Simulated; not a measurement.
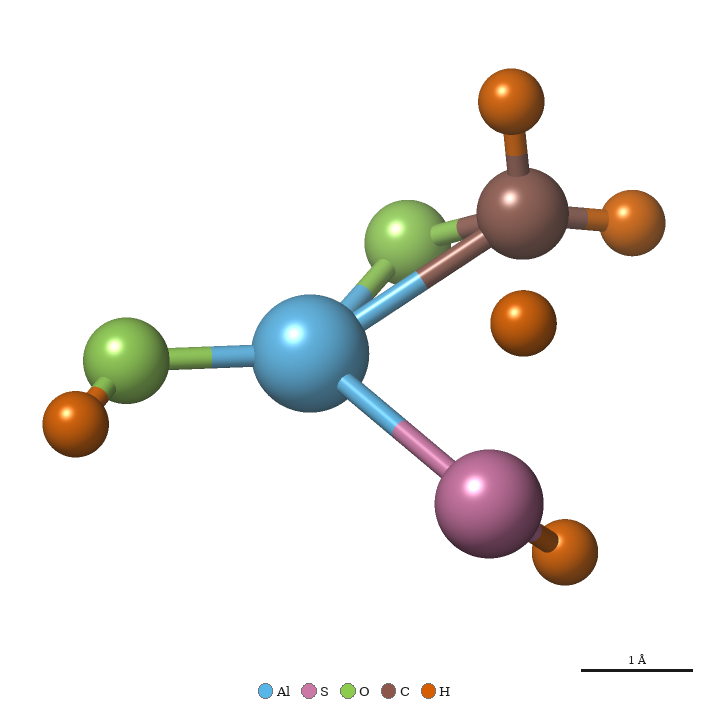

The structure as it stands in the input.

Input:

```yaml
crystal:
  periodic: [false, false, false]
  atoms:
    - {symbol: Al, position_ang: [-0.533533, -0.869284, -0.046036]}
    - {symbol: S, position_ang: [2.044362, -0.527626, 0.384237]}
    - {symbol: O, position_ang: [-1.186345, 0.469380, -0.849809]}
    - {symbol: C, position_ang: [-0.327507, 1.419105, -0.205367]}
    - {symbol: H, position_ang: [0.797570, 0.770218, 0.282148]}
    - {symbol: O, position_ang: [-1.323104, -2.193340, 0.629518]}
    - {symbol: H, position_ang: [2.229496, -0.258093, -0.928981]}
    - {symbol: H, position_ang: [0.077282, 2.136016, -0.939666]}
    - {symbol: H, position_ang: [-0.867059, 1.978884, 0.580468]}
    - {symbol: H, position_ang: [-0.911262, -2.925260, 1.093588]}
basis:
  gaussian: {orbitals: def2-SVP}
hamiltonian: {xc: pbe0, dispersion: d4}
saddle:
  f_tol: 0.03
  max_steps: 150
  mode_guess:
    - [-0.8886, 0.8640, -0.2324]
    - [0.2864, 0.8496, 0.1066]
    - [0.0000, 0.0000, 0.0000]
    - [-0.9005, -0.5258, -0.2822]
    - [1.5027, -1.1877, 0.4081]
    - [0.0000, 0.0000, 0.0000]
    - [0.0000, 0.0000, 0.0000]
    - [0.0000, 0.0000, 0.0000]
    - [0.0000, 0.0000, 0.0000]
    - [0.0000, 0.0000, 0.0000]
```

Result (its end):

```
mean field -22622.88468589 eV, -831.3756778644 hartree, gradient 1.9e-6 eV, S^2 0.000000; 0 other end points of the search recorded, 0 dependent functions left out
the calculation of the forces begins
reference -22622.88472737 eV, -831.3756793888 hartree; 28, 28 occupied and 75, 75 virtual orbitals, 1051 factors
these checks for a lower state are left out or cut short: stability, starts, cluster_reference, orbital_swaps, neighbouring_geometries, increment
1051 factors; integrals over basis functions are off by at most 1.1e-3 eV
mean field -22622.88491167 eV, -831.3756861618 hartree, gradient 1.4e-6 eV, S^2 0.000000; 0 other end points of the search recorded, 0 dependent functions left out
the calculation of the forces begins
reference -22622.88495315 eV, -831.3756876861 hartree; 28, 28 occupied and 75, 75 virtual orbitals, 1051 factors
these checks for a lower state are left out or cut short: stability, starts, cluster_reference, orbital_swaps, neighbouring_geometries, increment
1051 factors; integrals over basis functions are off by at most 1.1e-3 eV
mean field -22622.88487718 eV, -831.3756848942 hartree, gradient 1.7e-6 eV, S^2 0.000000; 0 other end points of the search recorded, 0 dependent functions left out
the calculation of the forces begins
reference -22622.88491864 eV, -831.3756864180 hartree; 28, 28 occupied and 75, 75 virtual orbitals, 1051 factors
saddle step 134: F+E_penalty+E_count = -22622.98396657 eV  max|allowed force component| = 2.928e-2 eV/Å  curvature = +0.0093 eV/Å²  mode residual = 2.11e-1 eV/Å²  Δτ_max = 0.0164 Å  (21 rotations, 28 force calls, 421 SCF iters)  cluster: 3 rotations left out, max|force component along them| = 2.779e-8 eV/Å
Error: the saddle search stopped after 134 steps at a force within `saddle.f_tol`, on a geometry that it can call neither a saddle nor a minimum. The deciding curvature is +0.009 ± 0.061 eV/Å² (`saddle.curvature_tol` = 5.0e-2) with a residual of 2.11e-1 eV/Å² (`saddle.rotation.residual_tol` = 1.0e-1); the other curvature read beside it is +0.038 ± 0.133 eV/Å². A curvature within its tolerance of zero comes of noisy forces (tighten `saddle.dr2_threshold` and, under a hybrid functional on plane waves, `saddle.exx_energy_threshold`; in a Gaussian basis set `accuracy: high`), of a flat stretch of a valley (tighten `saddle.f_tol`), or of solves that end off the electron count, as they can under `cold` smearing where the levels leave a gap (set `scf.occupations.method` to `fixed`, `gaussian`, `fermi_dirac` or, not under a hybrid functional, `methfessel_paxton`). For a residual above its tolerance raise `saddle.rotation.max_rotations` and `saddle.rotation.max_unguided_rotations`, or loosen `saddle.rotation.residual_tol` where the forces' noise keeps it out of reach. The ± is a reading's asymmetry, taken as the error of a positive curvature. Such a curvature stays undecided where it or the other curvature read, less its own ±, is not over `saddle.curvature_tol`. A negative one must be confirmed at half of `saddle.amplitude`, with the atoms moved between the exchange–correlation grid's points (not under `hamiltonian.xc: hf`) and by an estimate at the nearby stationary point. Where `saddle.amplitude` is far under its default, raise it towards the default first. Otherwise see `saddle.amplitude`. From 130 of its steps this search moved with no negative curvature along its mode to follow. A search started from a geometry of this one does not count those moves and, where it converges, warns only of its own. With `saddle.order_check` unset, a search from the last step can check the order less strictly than this one. `saddle.order_check: true` asks for the full check and warns where it cannot tell
F+E_penalty+E_count at the last step = -22622.98396657 eV
to start another search from the last step: its geometry and its mode (saddle.mode_guess, Cartesian), with saddle.order_check: true (the message says why):
  atoms:
    - { symbol: Al, position_ang: [-2.64596586, -0.23257341, -0.12113572] }
    - { symbol: S, position_ang: [5.95148559, -0.21033894, 0.61955085] }
    - { symbol: O, position_ang: [-3.53158938, 0.83529241, -1.11863303] }
    - { symbol: C, position_ang: [-2.38503788, 1.58571766, -0.54231461] }
    - { symbol: H, position_ang: [6.74951896, -1.29830802, 0.62555110] }
    - { symbol: O, position_ang: [-2.63612051, -1.83592675, 0.39330443] }
    - { symbol: H, position_ang: [4.85368268, -0.95516680, 0.37448166] }
    - { symbol: H, position_ang: [-1.67294414, 1.94075695, -1.30418808] }
    - { symbol: H, position_ang: [-2.69457891, 2.41961760, 0.10740905] }
    - { symbol: H, position_ang: [-1.98855054, -2.24907072, 0.96607436] }
  mode_guess:
    - [-0.20728259, 0.02963356, -0.01395116]
    - [0.34974241, -0.09877469, 0.30827131]
    - [-0.23054945, 0.03818125, 0.01741628]
    - [-0.18346744, 0.01650388, -0.04008923]
    - [0.47305638, -0.01265966, -0.32766954]
    - [-0.15593416, 0.03115428, 0.00095206]
    - [0.36848817, -0.10160898, 0.22760886]
    - [-0.20290329, -0.02142843, -0.07577608]
    - [-0.13307675, 0.03809973, -0.04416171]
    - [-0.07807326, 0.08089906, -0.05260080]
  order_check: true
```

The run did not converge.

The run behind this (10 atoms in its input) lasted 12 min of wall time on 4 threads (processor not recorded). The program was a development build.
